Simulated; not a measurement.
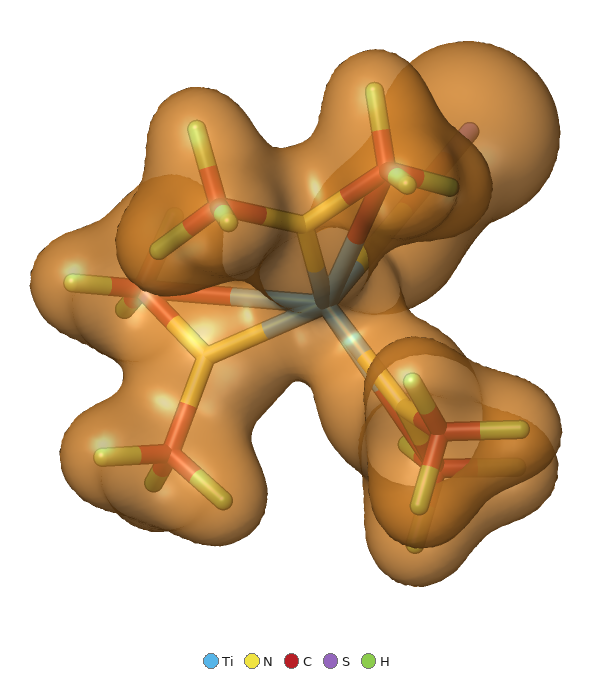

Figure. C7H18N4STi. Isosurface of the total electron density at 0.2 e/Å³ (orange), seen at a tilt.

Geometry: PBE-D4/def2-SVP.

Computed with RKS PBE0-D4/def2-TZVP.

Input file:

```
crystal:
  periodic: [false, false, false]
  atoms:
    - {symbol: Ti, position_ang: [0.039470, 0.004941, 0.458092]}
    - {symbol: N, position_ang: [0.210226, 0.024867, 2.429017]}
    - {symbol: C, position_ang: [0.315295, 0.036980, 3.635759]}
    - {symbol: S, position_ang: [0.455084, 0.051517, 5.225344]}
    - {symbol: N, position_ang: [1.731907, -0.096984, -0.386140]}
    - {symbol: C, position_ang: [2.700285, 0.873338, 0.093701]}
    - {symbol: C, position_ang: [2.246726, -1.016519, -1.374196]}
    - {symbol: H, position_ang: [3.584068, 0.384200, 0.569430]}
    - {symbol: H, position_ang: [2.242609, 1.536260, 0.860974]}
    - {symbol: H, position_ang: [3.079829, 1.525825, -0.729858]}
    - {symbol: H, position_ang: [1.456367, -1.725941, -1.688219]}
    - {symbol: H, position_ang: [2.607037, -0.480797, -2.286289]}
    - {symbol: H, position_ang: [3.113272, -1.606405, -0.986597]}
    - {symbol: N, position_ang: [-0.815741, 1.568918, -0.182245]}
    - {symbol: C, position_ang: [-2.062765, 1.887002, 0.491101]}
    - {symbol: C, position_ang: [-0.408087, 2.537583, -1.173334]}
    - {symbol: H, position_ang: [-2.012816, 2.865141, 1.027298]}
    - {symbol: H, position_ang: [-2.306485, 1.111179, 1.250423]}
    - {symbol: H, position_ang: [-2.920732, 1.938088, -0.222655]}
    - {symbol: H, position_ang: [0.547551, 2.230369, -1.641283]}
    - {symbol: H, position_ang: [-1.168784, 2.640302, -1.985509]}
    - {symbol: H, position_ang: [-0.271228, 3.555683, -0.732828]}
    - {symbol: N, position_ang: [-0.977658, -1.478067, -0.136269]}
    - {symbol: C, position_ang: [-0.548725, -2.752884, 0.412200]}
    - {symbol: C, position_ang: [-2.147208, -1.553894, -0.980526]}
    - {symbol: H, position_ang: [-1.341236, -3.228452, 1.038583]}
    - {symbol: H, position_ang: [0.343639, -2.618456, 1.062909]}
    - {symbol: H, position_ang: [-0.272182, -3.479812, -0.389734]}
    - {symbol: H, position_ang: [-2.415338, -0.547643, -1.357599]}
    - {symbol: H, position_ang: [-1.974217, -2.215194, -1.864555]}
    - {symbol: H, position_ang: [-3.030200, -1.971135, -0.437003]}
basis:
  gaussian: {orbitals: def2-TZVP, fitting: {mean_field: def2-universal-jkfit}, initial_orbitals: start.molden}
hamiltonian: {xc: pbe0, dispersion: d4}
scf: {omitted_lower_state_checks: [starts]}
output: {orbitals: {seedname: orbitals}}
```

Launched as:

```sh
dft run in.yaml --threads 2 --pin off --events-out ev --progress --plain --max-ram 31744MiB --backend cuda --devices 0, --max-vram 18GiB
```

Question: How is the density connected at this value?

Answer: At this value the surface is in one piece. It bridges the sampled C–N (1.21 Å), C–S (1.60 Å), Ti–N (1.89 Å) and C–Ti (2.82 Å) contacts, where the density stays above the isovalue. On the grid the lowest density along these lines, outside the cores, is 2.9 e/Å³ (C–N, 1.21 Å), 1.6 e/Å³ (C–S, 1.60 Å), 0.92 e/Å³ (Ti–N, 1.89 Å) and 0.41 e/Å³ (C–Ti, 2.82 Å).

Cost: the PBE0-D4/def2-TZVP single point behind this (31 atoms in its input) took 2.3 s of wall time on one NVIDIA H100 GPU, with 2 threads of AMD EPYC 7R13. The host and GPU were shared, and the program was a development build.
